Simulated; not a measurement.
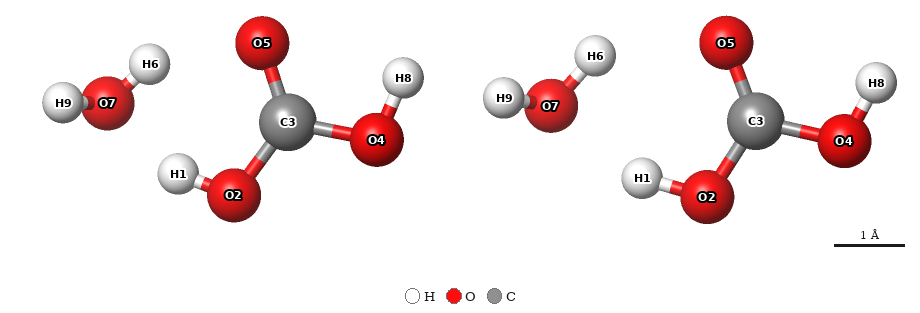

Two geometries of CH4O4 (started from a transition state, displaced along its imaginary mode), drawn at one scale. One is the start of a relaxation, the other its converged end. Style: ball-and-stick. Shown face on.

All numbers below come from RKS PBE0-D4/def2-TZVP. Settings: force threshold 0.005 eV/Å; at most 200 steps.

Which of the two is the end point?

Answer. The right one is the relaxed one. The largest move after the best rigid fit is that of H9, 0.29 Å. By element the largest moves are H 0.29 Å, O 0.24 Å, C 0.12 Å. Near-neighbour distances that change, for instance: H1–O7 1.464 → 1.704 Å, H6–O7 0.845 → 0.974 Å, H1–O2 0.880 → 0.993 Å, O2–C3 1.319 → 1.310 Å. Among the angles between lasting bonds that change: O2–C3–O4 115.7° → 110.4°, C3–O4–H8 102.2° → 106.3°, O4–C3–O5 119.2° → 123.3°. The energy falls by 134.2 kJ/mol in 9 geometry steps. Largest force component: 10 eV/Å at the start, 0.0038 eV/Å at the end.

Timing: the PBE0-D4/def2-TZVP run behind this (9 atoms in its input) took 32 s of wall time on 4 threads of Arm Neoverse N1. Launch command: `dft run in.yaml --threads 4 --pin off --events-out ev --progress --plain --max-ram 9574MiB`. The host was shared with other jobs. The program was a development build.
